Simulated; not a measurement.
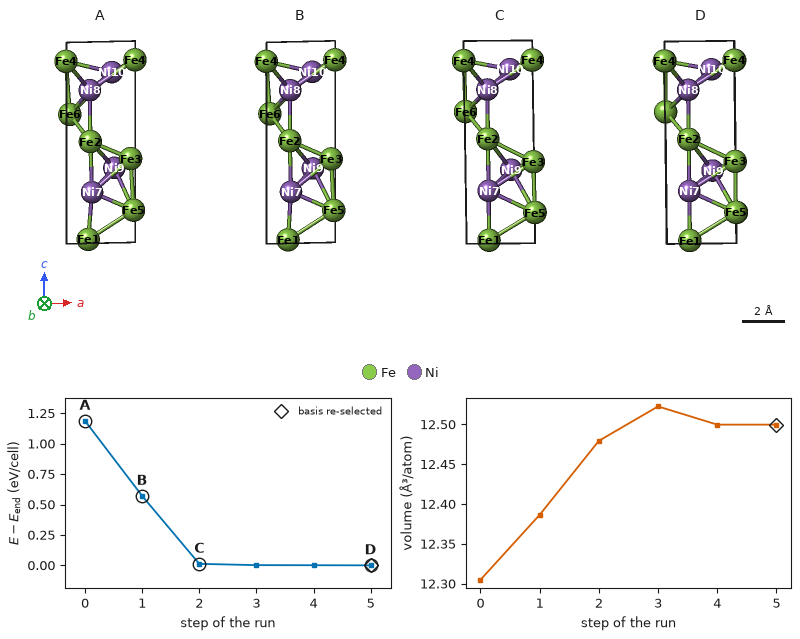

Frames of a relaxation of crystalline Fe₃Ni₂ (a generated structure, set up in P1) (coarse preliminary run), marked on the history of the run. Style: ball-and-stick. Shown: the cell of the calculation, reduced to other axes, along the b axis. Lengths and directions refer to the drawn axes.

The calculation used DFT PBE, scalar-relativistic, plane waves, PAW.

The input:
```yaml
crystal:
  lattice:
    - [3.800986218, -0.015298958, 0.0414164458]
    - [-1.9137423953, 3.3526118277, -0.0335357088]
    - [0.1048510277, -0.0374982308, 9.679561324]
  atoms:
    - { symbol: Fe, position: [0.6722593623, 0.3570608703, 0.0200482298], spin: 2.5 }
    - { symbol: Fe, position: [0.6492284997, 0.3030183484, 0.5056052444], spin: 2.5 }
    - { symbol: Fe, position: [0.9726302125, 1.0422063998, 0.4164905934], spin: 1.9 }
    - { symbol: Fe, position: [0.0023478409, 0.0093074041, 0.9064530571], spin: 1.9 }
    - { symbol: Fe, position: [0.9785235653, 0.0066840853, 0.1602553723], spin: -2.97 }
    - { symbol: Fe, position: [0.9869869838, 0.9386287033, 0.642662581], spin: -2.97 }
    - { symbol: Ni, position: [0.6787801714, 0.3075756679, 0.2534003954], spin: -0.2 }
    - { symbol: Ni, position: [0.6990463703, 0.3610404919, 0.7604778812], spin: -0.2 }
    - { symbol: Ni, position: [0.3350733732, 0.6407483338, 0.372398297], spin: 0.56 }
    - { symbol: Ni, position: [0.358456954, 0.700396362, 0.8478967585], spin: 0.56 }
basis:
  ecutwfc: 420
kpoints:
  mp_grid: { grid: [6, 6, 2] }
hamiltonian:
  xc: pbe
scf:
  occupations: { method: gaussian, width: 0.2 }
  lower_state_search: "off"
output:
  forces: true
  stress: true
  eigenvalues: true
  populations: true
magnetization:
  spin_polarized: true
relax:
  adjacent_minimum: "off"
  f_tol: 0.025
  max_steps: 60
  cell: { stress_tol: 0.25 }
```

Command:
```bash
dft run input.yaml --threads 4 --pin off --max-ram 8192MiB --backend cpu --events-out ev --progress --plain --runs-dir out
```

Question: What happens along the run?

Answer: Fe3 moves most relative to the cell: 0.26 Å roughly along [3 −2 −1]. By element the largest moves are Fe 0.26 Å, Ni 0.17 Å. Cell: a 3.801 → 3.849 Å (+1.3 %), b 3.834 → 3.852 Å (+0.5 %), c 9.680 → 9.731 Å (+0.5 %), α 89.8° → 89.9°, β 88.8° → 90.0°, γ 60.7° → 60.0°. Volume +1.6 %. Near-neighbour distances that change, for instance: Fe2–Fe3 2.104 → 2.474 Å, Fe3–Ni9 2.562 → 2.263 Å, Fe3–Ni7 2.922 → 2.632 Å, Fe5–Ni7 2.168 → 2.456 Å. The space group (tolerance 0.01 Å) goes from P1 (No. 1) to P3m1 (No. 156). The energy falls by 1.188 eV per cell of the calculation in 4 accepted moves (5 points after the start). Largest force component: 2.6 eV/Å at the start, 0.0036 eV/Å at the end. The pressure goes from 6.32 to 0.07 GPa. The SCF was repeated once at an unchanged geometry on a basis and grid sized afresh for the cell, which shifted the energy by 1.1 meV per cell of the calculation at most. The run took 8.7 min on 4 threads of Arm Neoverse V1, on a shared host, peak memory 1.2 GiB. From step 0 to 1: Ni9 moves most (0.07 Å), volume +0.7 %, energy −0.617 eV per cell of the calculation. From step 1 to 2: Fe3 moves most (0.20 Å), volume +0.8 %, energy −0.558 eV per cell of the calculation. From step 2 to 5: Fe6 moves most (0.04 Å), volume +0.2 %, energy −12.4 meV per cell of the calculation.

```csv
step,"E − E(0), meV/atom","largest force component, eV/Å","pressure, GPa","volume, Å³/atom",note
0,0.00,2.5757,6.32,12.305,
1,-61.68,1.5952,3.12,12.386,
2,-117.52,0.1159,0.29,12.479,
3,-118.58,0.0258,-0.17,12.523,
4,-118.65,0.0037,0.07,12.500,
5,-118.76,0.0036,0.07,12.500,"same geometry, new basis"
```
